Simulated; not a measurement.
# Infrared lines of CsH

CsH, hexagonal, space group P6₃/mmc (No. 194); a = 5.095 Å and c = 6.080 Å. The modes were computed with LDA by linear response (a plane-wave cutoff of 420 eV and 6 × 6 × 4 k-points), at the computed lattice constants. Each line is drawn with a width of 10 cm⁻¹, chosen for the plot; the lines are those of transverse modes, and the longitudinal ones of polar modes lie higher.

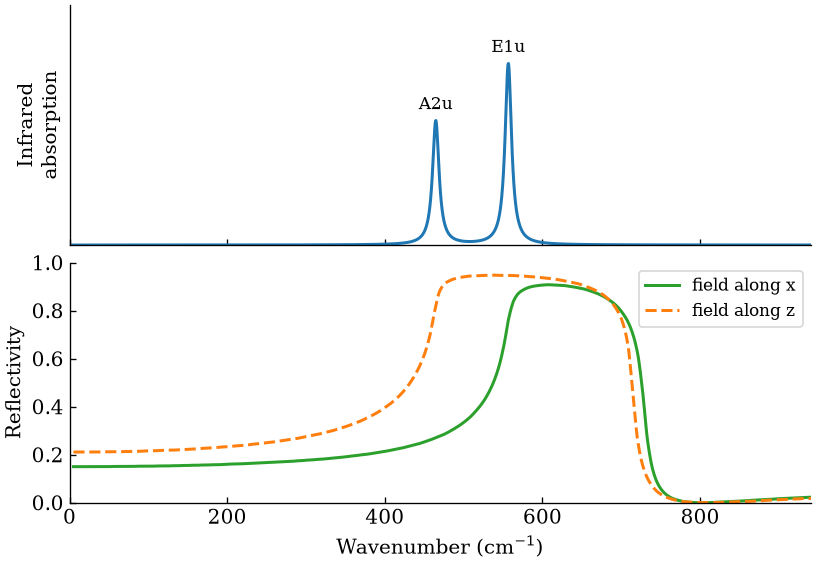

Of the 12 modes at the zone centre three are acoustic. The other 9 lie at six frequencies. In the infrared spectrum the E1u mode at 556.7 cm⁻¹ is the strongest. With the field along x more than 80 % of the light is reflected from about 560 to 700 cm⁻¹: the reststrahlen band. The reflectivity treats each mode as an oscillator whose damping is assumed to be 2 % of its frequency.

The structure was drawn up for calculations; no measured crystal of this kind stands behind it.

Measured cost: 55 s on 2 threads of Arm Neoverse V1, shared host (DFPT phonons, LDA, CsH, 4 atoms, k-mesh 6×6×4, cutoff 420 eV).
